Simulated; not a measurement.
**Run report: C3H8O2, single-point calculation**

C3H8O2, multiplicity 3, computed with HF/def2-SVP, UHF.

The geometry is that of the parent species in another charge or spin state. The geometry comes from this level: PBE0-D4/def2-TZVP.

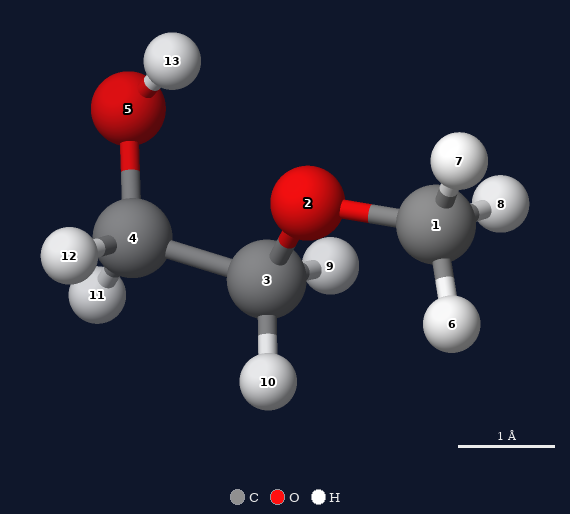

The structure as given in the input (ball-and-stick view, seen at a tilt; atoms are numbered from 1 in the order of the input).

## The input
```yaml
crystal:
  periodic: [false, false, false]
  atoms:
    - {symbol: C, position_ang: [1.859870, 0.301110, 0.541420]}
    - {symbol: O, position_ang: [0.471410, 0.165640, 0.667320]}
    - {symbol: C, position_ang: [-0.129670, -0.401870, -0.471200]}
    - {symbol: C, position_ang: [-1.621250, -0.366770, -0.257380]}
    - {symbol: O, position_ang: [-2.094040, 0.949470, -0.106230]}
    - {symbol: H, position_ang: [2.347060, -0.673870, 0.403880]}
    - {symbol: H, position_ang: [2.232680, 0.755230, 1.459700]}
    - {symbol: H, position_ang: [2.125030, 0.943970, -0.309000]}
    - {symbol: H, position_ang: [0.135050, 0.179330, -1.367270]}
    - {symbol: H, position_ang: [0.213720, -1.437560, -0.617840]}
    - {symbol: H, position_ang: [-2.126230, -0.795040, -1.126450]}
    - {symbol: H, position_ang: [-1.873050, -0.981630, 0.618320]}
    - {symbol: H, position_ang: [-1.540560, 1.362010, 0.564740]}
basis:
  gaussian: {orbitals: def2-SVP}
magnetization: {spin_polarized: true, initial_magnetization: 2}
hamiltonian: {xc: hf}
```

Launched with:
```bash
dft run molecule.yaml --threads 1 --pin off --max-ram 2610MiB --events-out events.jsonl --progress --plain --runs-dir runs
```

## Output
```
Functional definition: HF
  name "HF"
  exchange = exact_x
  correlation = 0
1111 factors; integrals over basis functions are off by at most 1.2e-3 eV
mean field evaluation 1: about -7272.5158 eV, gradient 2.6e1 eV
mean field evaluation 2: about -7272.5239 eV, gradient 2.6e1 eV
mean field evaluation 4: about -7277.1414 eV, gradient 4.7e0 eV
mean field evaluation 8: about -7277.7739 eV, gradient 5.5e-1 eV
mean field evaluation 16: about -7277.8352 eV, gradient 2.7e-5 eV
mean field evaluation 32: about -7276.2349 eV, gradient 7.3e0 eV
mean field evaluation 64: about -7276.9501 eV, gradient 4.6e0 eV
mean field evaluation 96: about -7277.0645 eV, gradient 2.8e0 eV
mean field evaluation 128: about -7274.1364 eV, gradient 3.8e0 eV
mean field evaluation 160: about -7278.5290 eV, gradient 1.1e0 eV
mean field evaluation 192: about -7277.7850 eV, gradient 6.6e-1 eV
mean field evaluation 224: about -7276.0820 eV, gradient 2.7e0 eV
mean field evaluation 256: about -7277.7378 eV, gradient 6.7e-1 eV
mean field -7278.56273580 eV, -267.4822469536 hartree, gradient 4.9e-5 eV, S^2 2.008995; 4 other end points of the search recorded, 0 dependent functions left out
reference -7278.56273580 eV, -267.4822469536 hartree; 22, 20 occupied and 88, 90 virtual orbitals, 1111 factors
Total energy: -7278.56273580 eV, -267.4822469536 hartree
```

## Key numbers

```tsv
quantity	value
outcome	converged
total energy	−267.482247 hartree
basis functions	110
⟨S²⟩	2.009
SCF solution under orbital rotations	stable
hardware	1 thread of Arm Neoverse V2, 24 GiB of memory available, shared host
wall time	19 s
peak memory	0.24 GiB
```
